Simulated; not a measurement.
## NaVSe3 (model cell, started as cubic perovskite with V in the octahedra), mode at Γ of 132.8i cm⁻¹, pattern of space group no. 38: energy from the parent against largest atomic shift, fitted and tested on a withheld row

System: NaVSe3 (model cell, started as cubic perovskite with V in the octahedra), mode at Γ of 132.8i cm⁻¹, pattern of space group no. 38, 1 Na, 1 V and 3 Se in the cell. Cell as run: a = 4.893, b = 4.893, c = 4.893 Å, angles 90.0, 90.0, 90.0°, 5 atoms. From the study “NaVSe3 (model cell, started as cubic perovskite with V in the octahedra): following an unstable mode”.

Method: DFT PBE, scalar-relativistic, plane waves, PAW; PAW set soft_1. Settings shared by all rows: cutoff 420 eV. Each path keeps the symmetry of its pattern, so a lower phase may lie along a pattern not tried. The phonon runs are without spin polarisation, although V often carries a moment. A phonon run warned that its eigensolver left some bands unconverged in a pass. The starting cell was built on a prototype and not taken from a measurement, so the phase need not exist.

The table, with one value held back:

```
largest atomic shift (Å)  energy from the parent (meV/atom)
                       0                               0.00
                    0.04                              -0.66
                    0.08                              -2.34
                    0.14                                  ?
                    0.22                             -13.21
                    0.32                             -25.56
                    0.45                             -32.01
                     0.6                              11.26
```

**Question.** Choose a law, fit it, and give the withheld energy from the parent (largest atomic shift = 0.14 Å).

**Law.** Measured from the parent, where it is zero, the energy is expanded in even powers of the amplitude, as for a mode whose two signs are alike. In symbols, E = c2 u² + c4 u⁴ + c6 u⁶, with energy from the parent in meV/atom.

**Fit.** Least squares on 6 rows gives c2 = -309.322, c4 = 485.487 and c6 = 1279.72.

```
largest atomic shift (Å)  computed      fit  computed − fit
                    0.04     -0.66   -0.494          -0.166
                    0.08     -2.34   -1.959          -0.381
                    0.22    -13.21  -13.689           0.479
                    0.32    -25.56  -25.210          -0.350
                    0.45    -32.01  -32.103           0.093
                     0.6     11.26   11.270          -0.010
```

The quadratic term is negative, so the parent is unstable along this mode; the fit's minimum lies at u = 0.429 Å, 32.5 meV/atom down.

**Prediction.** At largest atomic shift = 0.14 Å the law predicts -5.867 meV/atom. The computed value is -5.86 meV/atom, within one unit of its last digit of the prediction. The row lies between fitted rows, so this is an interpolation. The miss is of the size of the rounding of the printed values.

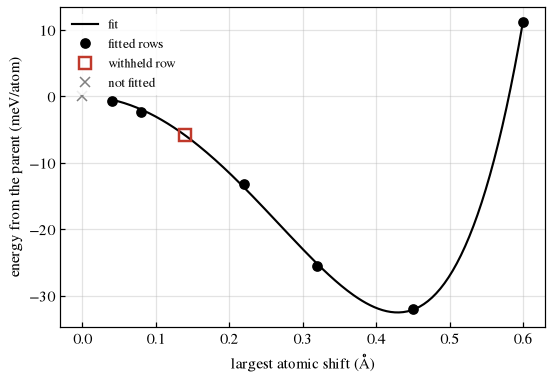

The rows, the fitted law and the withheld row.

Measured cost of this study's runs, whether or not they are used above (PBE, NaVSe3, 5 atoms, cutoff 420 eV), all on 4 threads of Arm Neoverse V1, shared host:

| run | k-mesh | q-mesh | runs | wall time |
| --- | --- | --- | --- | --- |
| SCF | 4×4×4 | – | 1 | 1.5 s |
| cell relaxation | 8×8×8 | – | 4 | 8.4 s to 5.6 min each |
| DFPT phonons | 8×8×8 | – | 1 | 1.8 min |
| DFPT phonons | 8×8×8 | 2×2×2 | 1 | 8.6 min |
| SCF | 8×8×8 | – | 23 | 3.6 to 25 s each |
| cell relaxation | 8×8×6 | – | 1 | 53 s |
| DFPT phonons | 8×8×6 | – | 1 | 3.3 min |
| cell relaxation | 9×9×9 | – | 1 | 72 s |
| DFPT phonons | 9×9×9 | – | 1 | 8.8 min |

[Logs are printed without paths, hosts, clocks, repeated set-up lines and the standing remarks that a program may print on its own settings, such as how far it seeks lower states.]

[Hosts, paths, dates, database ids (printed as entryN), source tags and the programs' standing remarks are cut or masked in the printed files.]
